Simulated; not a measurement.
**Run report: BH3F, molecular dynamics (part 1 of 4)**

System: BH3F, multiplicity 2.
Method: UKS r2SCAN-D4/6-31G*.

It belongs to a series of runs on one base structure; here: dynamics from the highest image of the converged band.

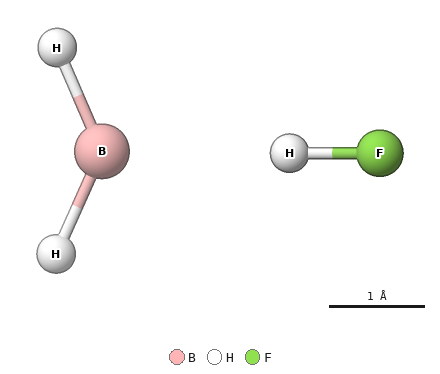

Figure 1. The starting structure (ball-and-stick view, seen on its broad side). Bond lengths as drawn: B–H 1.19 Å and F–H 0.95 Å.

**The input**
```yaml
crystal:
  periodic: [false, false, false]
  atoms:
    - { symbol: B, position_ang: [-0.001048, 0.00098, -0.212052] }
    - { symbol: H, position_ang: [-0.003418, 0.013696, 1.775936] }
    - { symbol: H, position_ang: [1.089431, -0.002129, -0.687893] }
    - { symbol: H, position_ang: [-1.087551, -0.014145, -0.696711] }
    - { symbol: F, position_ang: [0.002586, 0.001597, 2.730719] }
magnetization:
  spin_polarized: true
  initial_magnetization: 1
basis:
  gaussian: { orbitals: "6-31G*" }
hamiltonian:
  xc: r2scan
  dispersion: d4
md:
  timestep: 0.5
  n_steps: 200
  ensemble: nve
  temperature: 300.0
  initial_velocities: maxwell_boltzmann
  seed: 10311
```

Launched with:
```bash
dft run input.yaml --threads 1 --pin off --max-ram 2048MiB --backend cpu --events-out ev --progress --plain --runs-dir out
```

**What the program printed**
```
Engine: dft, x86_64-unknown-linux-gnu
Functional definition: r2SCAN
  parameter k0 = 0.174
  parameter k1 = 0.065
  parameter a1 = 4.9479
  exchange = r2scan_x(k0 = k0, k1 = k1, a1 = a1)
  correlation = r2scan_c
409 factors; their error is unknown
mean field evaluation 1: about -3435.1002 eV, gradient 2.2e1 eV
mean field evaluation 2: about -3432.3552 eV, gradient 3.7e1 eV
mean field evaluation 4: about -3436.5923 eV, gradient 6.2e-1 eV
mean field evaluation 8: about -3436.5673 eV, gradient 1.1e-1 eV
mean field -3436.56737652 eV, -126.2915216983 hartree, gradient 3.8e-5 eV, S^2 0.752665; 0 other end points of the search recorded, 0 dependent functions left out
the calculation of the forces begins
reference -3436.56738176 eV, -126.2915218906 hartree; 9, 8 occupied and 27, 28 virtual orbitals, 409 factors
md step     0: t =     0.00 fs  T =   300.0 K  F+E_penalty+E_count = -3436.57465687 eV  E_kin = 0.116334 eV  conserved = -3436.45832287 eV  (29 SCF iters)
these checks for a lower state are left out or cut short: starts, cluster_reference, orbital_swaps, neighbouring_geometries, increment
409 factors; their error is unknown
mean field evaluation 16: about -3436.5913 eV, gradient 4.0e-1 eV
mean field -3436.56497217 eV, -126.2914333397 hartree, gradient 1.3e-5 eV, S^2 0.752617; 0 other end points of the search recorded, 0 dependent functions left out
the calculation of the forces begins
reference -3436.56497740 eV, -126.2914335322 hartree; 9, 8 occupied and 27, 28 virtual orbitals, 409 factors
md step     1: t =     0.50 fs  T =   293.9 K  F+E_penalty+E_count = -3436.57224563 eV  E_kin = 0.113974 eV  conserved = -3436.45827173 eV  (36 SCF iters)
[... from here on the SCF iterations and repeated set-up lines of each step are left out, up to the last step ...]
md step     2: t =     1.00 fs  T =   277.6 K  F+E_penalty+E_count = -3436.56579720 eV  E_kin = 0.107632 eV  conserved = -3436.45816548 eV  (35 SCF iters)
md step     3: t =     1.50 fs  T =   255.0 K  F+E_penalty+E_count = -3436.55693691 eV  E_kin = 0.098902 eV  conserved = -3436.45803477 eV  (35 SCF iters)
md step     4: t =     2.00 fs  T =   231.5 K  F+E_penalty+E_count = -3436.54769747 eV  E_kin = 0.089786 eV  conserved = -3436.45791130 eV  (35 SCF iters)
md step     5: t =     2.50 fs  T =   212.0 K  F+E_penalty+E_count = -3436.54001932 eV  E_kin = 0.082199 eV  conserved = -3436.45782040 eV  (35 SCF iters)
md step     6: t =     3.00 fs  T =   200.0 K  F+E_penalty+E_count = -3436.53534513 eV  E_kin = 0.077569 eV  conserved = -3436.45777659 eV  (33 SCF iters)
md step     7: t =     3.50 fs  T =   197.5 K  F+E_penalty+E_count = -3436.53438114 eV  E_kin = 0.076598 eV  conserved = -3436.45778328 eV  (32 SCF iters)
md step     8: t =     4.00 fs  T =   204.2 K  F+E_penalty+E_count = -3436.53703687 eV  E_kin = 0.079202 eV  conserved = -3436.45783475 eV  (32 SCF iters)
md step     9: t =     4.50 fs  T =   218.1 K  F+E_penalty+E_count = -3436.54251067 eV  E_kin = 0.084591 eV  conserved = -3436.45791967 eV  (33 SCF iters)
md step    10: t =     5.00 fs  T =   235.8 K  F+E_penalty+E_count = -3436.54946949 eV  E_kin = 0.091446 eV  conserved = -3436.45802369 eV  (33 SCF iters)
md step    11: t =     5.50 fs  T =   253.1 K  F+E_penalty+E_count = -3436.55628461 eV  E_kin = 0.098155 eV  conserved = -3436.45812986 eV  (33 SCF iters)
md step    12: t =     6.00 fs  T =   265.8 K  F+E_penalty+E_count = -3436.56130939 eV  E_kin = 0.103091 eV  conserved = -3436.45821874 eV  (33 SCF iters)
md step    13: t =     6.50 fs  T =   270.6 K  F+E_penalty+E_count = -3436.56319197 eV  E_kin = 0.104922 eV  conserved = -3436.45826973 eV  (33 SCF iters)
md step    14: t =     7.00 fs  T =   265.4 K  F+E_penalty+E_count = -3436.56119664 eV  E_kin = 0.102931 eV  conserved = -3436.45826540 eV  (34 SCF iters)
md step    15: t =     7.50 fs  T =   250.8 K  F+E_penalty+E_count = -3436.55546504 eV  E_kin = 0.097267 eV  conserved = -3436.45819845 eV  (33 SCF iters)
md step    16: t =     8.00 fs  T =   229.6 K  F+E_penalty+E_count = -3436.54711253 eV  E_kin = 0.089034 eV  conserved = -3436.45807844 eV  (33 SCF iters)
md step    17: t =     8.50 fs  T =   206.6 K  F+E_penalty+E_count = -3436.53806168 eV  E_kin = 0.080127 eV  conserved = -3436.45793434 eV  (28 SCF iters)
md step    18: t =     9.00 fs  T =   187.7 K  F+E_penalty+E_count = -3436.53058283 eV  E_kin = 0.072775 eV  conserved = -3436.45780826 eV  (33 SCF iters)
md step    19: t =     9.50 fs  T =   177.7 K  F+E_penalty+E_count = -3436.52664371 eV  E_kin = 0.068903 eV  conserved = -3436.45774062 eV  (32 SCF iters)
md step    20: t =    10.00 fs  T =   179.3 K  F+E_penalty+E_count = -3436.52729116 eV  E_kin = 0.069537 eV  conserved = -3436.45775382 eV  (31 SCF iters)
md step    21: t =    10.50 fs  T =   192.0 K  F+E_penalty+E_count = -3436.53230963 eV  E_kin = 0.074467 eV  conserved = -3436.45784293 eV  (32 SCF iters)
md step    22: t =    11.00 fs  T =   212.3 K  F+E_penalty+E_count = -3436.54029476 eV  E_kin = 0.082316 eV  conserved = -3436.45797881 eV  (33 SCF iters)
md step    23: t =    11.50 fs  T =   234.6 K  F+E_penalty+E_count = -3436.54909794 eV  E_kin = 0.090977 eV  conserved = -3436.45812086 eV  (32 SCF iters)
md step    24: t =    12.00 fs  T =   253.3 K  F+E_penalty+E_count = -3436.55645319 eV  E_kin = 0.098222 eV  conserved = -3436.45823158 eV  (33 SCF iters)
md step    25: t =    12.50 fs  T =   263.8 K  F+E_penalty+E_count = -3436.56056630 eV  E_kin = 0.102280 eV  conserved = -3436.45828654 eV  (34 SCF iters)
md step    26: t =    13.00 fs  T =   263.6 K  F+E_penalty+E_count = -3436.56051016 eV  E_kin = 0.102232 eV  conserved = -3436.45827768 eV  (35 SCF iters)
md step    27: t =    13.50 fs  T =   253.1 K  F+E_penalty+E_count = -3436.55636847 eV  E_kin = 0.098157 eV  conserved = -3436.45821141 eV  (35 SCF iters)
md step    28: t =    14.00 fs  T =   234.8 K  F+E_penalty+E_count = -3436.54914541 eV  E_kin = 0.091040 eV  conserved = -3436.45810541 eV  (34 SCF iters)
md step    29: t =    14.50 fs  T =   212.8 K  F+E_penalty+E_count = -3436.54049321 eV  E_kin = 0.082510 eV  conserved = -3436.45798365 eV  (35 SCF iters)
md step    30: t =    15.00 fs  T =   192.0 K  F+E_penalty+E_count = -3436.53233161 eV  E_kin = 0.074460 eV  conserved = -3436.45787173 eV  (35 SCF iters)
md step    31: t =    15.50 fs  T =   177.0 K  F+E_penalty+E_count = -3436.52643613 eV  E_kin = 0.068644 eV  conserved = -3436.45779238 eV  (35 SCF iters)
md step    32: t =    16.00 fs  T =   171.0 K  F+E_penalty+E_count = -3436.52406916 eV  E_kin = 0.066307 eV  conserved = -3436.45776196 eV  (35 SCF iters)
md step    33: t =    16.50 fs  T =   175.2 K  F+E_penalty+E_count = -3436.52571542 eV  E_kin = 0.067928 eV  conserved = -3436.45778765 eV  (34 SCF iters)
md step    34: t =    17.00 fs  T =   188.5 K  F+E_penalty+E_count = -3436.53096596 eV  E_kin = 0.073100 eV  conserved = -3436.45786598 eV  (30 SCF iters)
md step    35: t =    17.50 fs  T =   207.8 K  F+E_penalty+E_count = -3436.53857522 eV  E_kin = 0.080592 eV  conserved = -3436.45798279 eV  (33 SCF iters)
md step    36: t =    18.00 fs  T =   228.4 K  F+E_penalty+E_count = -3436.54669402 eV  E_kin = 0.088580 eV  conserved = -3436.45811430 eV  (33 SCF iters)
md step    37: t =    18.50 fs  T =   245.0 K  F+E_penalty+E_count = -3436.55325531 eV  E_kin = 0.095025 eV  conserved = -3436.45823057 eV  (33 SCF iters)
md step    38: t =    19.00 fs  T =   253.1 K  F+E_penalty+E_count = -3436.55645191 eV  E_kin = 0.098150 eV  conserved = -3436.45830172 eV  (33 SCF iters)
md step    39: t =    19.50 fs  T =   249.9 K  F+E_penalty+E_count = -3436.55520538 eV  E_kin = 0.096899 eV  conserved = -3436.45830612 eV  (33 SCF iters)
md step    40: t =    20.00 fs  T =   235.3 K  F+E_penalty+E_count = -3436.54949798 eV  E_kin = 0.091260 eV  conserved = -3436.45823798 eV  (35 SCF iters)
md step    41: t =    20.50 fs  T =   212.3 K  F+E_penalty+E_count = -3436.54045072 eV  E_kin = 0.082339 eV  conserved = -3436.45811170 eV  (36 SCF iters)
md step    42: t =    21.00 fs  T =   186.0 K  F+E_penalty+E_count = -3436.53008235 eV  E_kin = 0.072121 eV  conserved = -3436.45796118 eV  (36 SCF iters)
md step    43: t =    21.50 fs  T =   162.3 K  F+E_penalty+E_count = -3436.52077423 eV  E_kin = 0.062944 eV  conserved = -3436.45783029 eV  (35 SCF iters)
md step    44: t =    22.00 fs  T =   146.6 K  F+E_penalty+E_count = -3436.51458971 eV  E_kin = 0.056832 eV  conserved = -3436.45775793 eV  (36 SCF iters)
md step    45: t =    22.50 fs  T =   141.6 K  F+E_penalty+E_count = -3436.51267418 eV  E_kin = 0.054910 eV  conserved = -3436.45776409 eV  (36 SCF iters)
md step    46: t =    23.00 fs  T =   147.3 K  F+E_penalty+E_count = -3436.51494799 eV  E_kin = 0.057105 eV  conserved = -3436.45784268 eV  (36 SCF iters)
md step    47: t =    23.50 fs  T =   160.5 K  F+E_penalty+E_count = -3436.52019737 eV  E_kin = 0.062232 eV  conserved = -3436.45796519 eV  (36 SCF iters)
md step    48: t =    24.00 fs  T =   176.4 K  F+E_penalty+E_count = -3436.52650842 eV  E_kin = 0.068415 eV  conserved = -3436.45809299 eV  (35 SCF iters)
md step    49: t =    24.50 fs  T =   190.0 K  F+E_penalty+E_count = -3436.53185980 eV  E_kin = 0.073668 eV  conserved = -3436.45819173 eV  (34 SCF iters)
md step    50: t =    25.00 fs  T =   197.1 K  F+E_penalty+E_count = -3436.53465757 eV  E_kin = 0.076417 eV  conserved = -3436.45824103 eV  (34 SCF iters)
md step    51: t =    25.50 fs  T =   195.5 K  F+E_penalty+E_count = -3436.53406217 eV  E_kin = 0.075825 eV  conserved = -3436.45823679 eV  (35 SCF iters)
md step    52: t =    26.00 fs  T =   185.4 K  F+E_penalty+E_count = -3436.53006799 eV  E_kin = 0.071881 eV  conserved = -3436.45818744 eV  (38 SCF iters)
md step    53: t =    26.50 fs  T =   168.3 K  F+E_penalty+E_count = -3436.52338791 eV  E_kin = 0.065280 eV  conserved = -3436.45810759 eV  (35 SCF iters)
md step    54: t =    27.00 fs  T =   147.6 K  F+E_penalty+E_count = -3436.51523460 eV  E_kin = 0.057222 eV  conserved = -3436.45801272 eV  (35 SCF iters)
md step    55: t =    27.50 fs  T =   126.8 K  F+E_penalty+E_count = -3436.50707800 eV  E_kin = 0.049161 eV  conserved = -3436.45791733 eV  (35 SCF iters)
md step    56: t =    28.00 fs  T =   109.8 K  F+E_penalty+E_count = -3436.50040984 eV  E_kin = 0.042574 eV  conserved = -3436.45783581 eV  (35 SCF iters)
md step    57: t =    28.50 fs  T =    99.9 K  F+E_penalty+E_count = -3436.49650621 eV  E_kin = 0.038723 eV  conserved = -3436.45778354 eV  (34 SCF iters)
md step    58: t =    29.00 fs  T =    99.0 K  F+E_penalty+E_count = -3436.49617845 eV  E_kin = 0.038403 eV  conserved = -3436.45777526 eV  (34 SCF iters)
md step    59: t =    29.50 fs  T =   107.6 K  F+E_penalty+E_count = -3436.49954131 eV  E_kin = 0.041721 eV  conserved = -3436.45782007 eV  (32 SCF iters)
md step    60: t =    30.00 fs  T =   123.7 K  F+E_penalty+E_count = -3436.50587765 eV  E_kin = 0.047963 eV  conserved = -3436.45791502 eV  (34 SCF iters)
md step    61: t =    30.50 fs  T =   143.5 K  F+E_penalty+E_count = -3436.51369419 eV  E_kin = 0.055652 eV  conserved = -3436.45804196 eV  (34 SCF iters)
md step    62: t =    31.00 fs  T =   162.1 K  F+E_penalty+E_count = -3436.52101369 eV  E_kin = 0.062843 eV  conserved = -3436.45817043 eV  (35 SCF iters)
md step    63: t =    31.50 fs  T =   174.3 K  F+E_penalty+E_count = -3436.52585593 eV  E_kin = 0.067590 eV  conserved = -3436.45826599 eV  (36 SCF iters)
md step    64: t =    32.00 fs  T =   176.6 K  F+E_penalty+E_count = -3436.52677744 eV  E_kin = 0.068477 eV  conserved = -3436.45830026 eV  (36 SCF iters)
md step    65: t =    32.50 fs  T =   167.7 K  F+E_penalty+E_count = -3436.52330806 eV  E_kin = 0.065048 eV  conserved = -3436.45826042 eV  (37 SCF iters)
md step    66: t =    33.00 fs  T =   149.5 K  F+E_penalty+E_count = -3436.51613973 eV  E_kin = 0.057985 eV  conserved = -3436.45815449 eV  (36 SCF iters)
md step    67: t =    33.50 fs  T =   126.3 K  F+E_penalty+E_count = -3436.50698690 eV  E_kin = 0.048976 eV  conserved = -3436.45801118 eV  (36 SCF iters)
md step    68: t =    34.00 fs  T =   103.8 K  F+E_penalty+E_count = -3436.49812766 eV  E_kin = 0.040255 eV  conserved = -3436.45787289 eV  (36 SCF iters)
md step    69: t =    34.50 fs  T =    87.6 K  F+E_penalty+E_count = -3436.49174031 eV  E_kin = 0.033958 eV  conserved = -3436.45778228 eV  (37 SCF iters)
md step    70: t =    35.00 fs  T =    81.2 K  F+E_penalty+E_count = -3436.48924390 eV  E_kin = 0.031477 eV  conserved = -3436.45776684 eV  (36 SCF iters)
md step    71: t =    35.50 fs  T =    85.2 K  F+E_penalty+E_count = -3436.49087783 eV  E_kin = 0.033050 eV  conserved = -3436.45782818 eV  (35 SCF iters)
md step    72: t =    36.00 fs  T =    97.3 K  F+E_penalty+E_count = -3436.49568009 eV  E_kin = 0.037738 eV  conserved = -3436.45794185 eV  (37 SCF iters)
md step    73: t =    36.50 fs  T =   112.9 K  F+E_penalty+E_count = -3436.50186299 eV  E_kin = 0.043794 eV  conserved = -3436.45806853 eV  (36 SCF iters)
md step    74: t =    37.00 fs  T =   127.0 K  F+E_penalty+E_count = -3436.50741749 eV  E_kin = 0.049247 eV  conserved = -3436.45817061 eV  (30 SCF iters)
md step    75: t =    37.50 fs  T =   135.3 K  F+E_penalty+E_count = -3436.51069551 eV  E_kin = 0.052470 eV  conserved = -3436.45822545 eV  (37 SCF iters)
md step    76: t =    38.00 fs  T =   135.5 K  F+E_penalty+E_count = -3436.51076886 eV  E_kin = 0.052539 eV  conserved = -3436.45822940 eV  (37 SCF iters)
md step    77: t =    38.50 fs  T =   127.2 K  F+E_penalty+E_count = -3436.50750313 eV  E_kin = 0.049311 eV  conserved = -3436.45819191 eV  (37 SCF iters)
md step    78: t =    39.00 fs  T =   111.7 K  F+E_penalty+E_count = -3436.50142763 eV  E_kin = 0.043301 eV  conserved = -3436.45812640 eV  (36 SCF iters)
md step    79: t =    39.50 fs  T =    91.5 K  F+E_penalty+E_count = -3436.49353554 eV  E_kin = 0.035491 eV  conserved = -3436.45804461 eV  (35 SCF iters)
md step    80: t =    40.00 fs  T =    70.0 K  F+E_penalty+E_count = -3436.48509873 eV  E_kin = 0.027142 eV  conserved = -3436.45795661 eV  (34 SCF iters)
md step    81: t =    40.50 fs  T =    50.6 K  F+E_penalty+E_count = -3436.47750147 eV  E_kin = 0.019628 eV  conserved = -3436.45787370 eV  (33 SCF iters)
md step    82: t =    41.00 fs  T =    36.7 K  F+E_penalty+E_count = -3436.47205344 eV  E_kin = 0.014243 eV  conserved = -3436.45780995 eV  (33 SCF iters)
md step    83: t =    41.50 fs  T =    30.9 K  F+E_penalty+E_count = -3436.46976150 eV  E_kin = 0.011981 eV  conserved = -3436.45778038 eV  (29 SCF iters)
md step    84: t =    42.00 fs  T =    34.3 K  F+E_penalty+E_count = -3436.47109068 eV  E_kin = 0.013294 eV  conserved = -3436.45779647 eV  (29 SCF iters)
md step    85: t =    42.50 fs  T =    46.2 K  F+E_penalty+E_count = -3436.47578402 eV  E_kin = 0.017923 eV  conserved = -3436.45786137 eV  (29 SCF iters)
md step    86: t =    43.00 fs  T =    64.1 K  F+E_penalty+E_count = -3436.48281762 eV  E_kin = 0.024851 eV  conserved = -3436.45796651 eV  (36 SCF iters)
md step    87: t =    43.50 fs  T =    83.7 K  F+E_penalty+E_count = -3436.49054311 eV  E_kin = 0.032452 eV  conserved = -3436.45809098 eV  (36 SCF iters)
md step    88: t =    44.00 fs  T =   100.1 K  F+E_penalty+E_count = -3436.49702532 eV  E_kin = 0.038821 eV  conserved = -3436.45820447 eV  (36 SCF iters)
md step    89: t =    44.50 fs  T =   109.0 K  F+E_penalty+E_count = -3436.50052324 eV  E_kin = 0.042249 eV  conserved = -3436.45827433 eV  (36 SCF iters)
md step    90: t =    45.00 fs  T =   107.6 K  F+E_penalty+E_count = -3436.49999951 eV  E_kin = 0.041724 eV  conserved = -3436.45827591 eV  (36 SCF iters)
md step    91: t =    45.50 fs  T =    96.2 K  F+E_penalty+E_count = -3436.49549564 eV  E_kin = 0.037293 eV  conserved = -3436.45820304 eV  (36 SCF iters)
md step    92: t =    46.00 fs  T =    77.7 K  F+E_penalty+E_count = -3436.48821260 eV  E_kin = 0.030139 eV  conserved = -3436.45807405 eV  (30 SCF iters)
md step    93: t =    46.50 fs  T =    57.5 K  F+E_penalty+E_count = -3436.48021226 eV  E_kin = 0.022284 eV  conserved = -3436.45792818 eV  (35 SCF iters)
md step    94: t =    47.00 fs  T =    41.2 K  F+E_penalty+E_count = -3436.47380195 eV  E_kin = 0.015990 eV  conserved = -3436.45781194 eV  (28 SCF iters)
md step    95: t =    47.50 fs  T =    33.7 K  F+E_penalty+E_count = -3436.47081332 eV  E_kin = 0.013052 eV  conserved = -3436.45776143 eV  (28 SCF iters)
md step    96: t =    48.00 fs  T =    36.8 K  F+E_penalty+E_count = -3436.47204495 eV  E_kin = 0.014256 eV  conserved = -3436.45778925 eV  (28 SCF iters)
md step    97: t =    48.50 fs  T =    49.5 K  F+E_penalty+E_count = -3436.47706781 eV  E_kin = 0.019186 eV  conserved = -3436.45788172 eV  (29 SCF iters)
md step    98: t =    49.00 fs  T =    68.2 K  F+E_penalty+E_count = -3436.48443488 eV  E_kin = 0.026428 eV  conserved = -3436.45800663 eV  (35 SCF iters)
md step    99: t =    49.50 fs  T =    87.8 K  F+E_penalty+E_count = -3436.49217728 eV  E_kin = 0.034051 eV  conserved = -3436.45812657 eV  (35 SCF iters)
md step   100: t =    50.00 fs  T =   103.6 K  F+E_penalty+E_count = -3436.49838432 eV  E_kin = 0.040173 eV  conserved = -3436.45821153 eV  (35 SCF iters)
md step   101: t =    50.50 fs  T =   112.0 K  F+E_penalty+E_count = -3436.50167392 eV  E_kin = 0.043428 eV  conserved = -3436.45824621 eV  (34 SCF iters)
md step   102: t =    51.00 fs  T =   111.4 K  F+E_penalty+E_count = -3436.50143965 eV  E_kin = 0.043209 eV  conserved = -3436.45823072 eV  (35 SCF iters)
md step   103: t =    51.50 fs  T =   102.3 K  F+E_penalty+E_count = -3436.49786173 eV  E_kin = 0.039686 eV  conserved = -3436.45817596 eV  (35 SCF iters)
md step   104: t =    52.00 fs  T =    86.8 K  F+E_penalty+E_count = -3436.49174814 eV  E_kin = 0.033651 eV  conserved = -3436.45809735 eV  (35 SCF iters)
md step   105: t =    52.50 fs  T =    67.8 K  F+E_penalty+E_count = -3436.48430235 eV  E_kin = 0.026293 eV  conserved = -3436.45800929 eV  (37 SCF iters)
md step   106: t =    53.00 fs  T =    48.9 K  F+E_penalty+E_count = -3436.47689849 eV  E_kin = 0.018975 eV  conserved = -3436.45792329 eV  (36 SCF iters)
md step   107: t =    53.50 fs  T =    33.6 K  F+E_penalty+E_count = -3436.47089273 eV  E_kin = 0.013043 eV  conserved = -3436.45784980 eV  (29 SCF iters)
md step   108: t =    54.00 fs  T =    24.9 K  F+E_penalty+E_count = -3436.46744745 eV  E_kin = 0.009647 eV  conserved = -3436.45780078 eV  (29 SCF iters)
md step   109: t =    54.50 fs  T =    24.6 K  F+E_penalty+E_count = -3436.46733388 eV  E_kin = 0.009544 eV  conserved = -3436.45778975 eV  (30 SCF iters)
```

Run time: the r2SCAN-D4/6-31G* dynamics run behind this (5 atoms in its input) took 95 s (wall time) on one thread of AMD EPYC 9R45 (Zen 5), with a peak memory of 0.13 GiB. The host was shared, and the program was a development build.
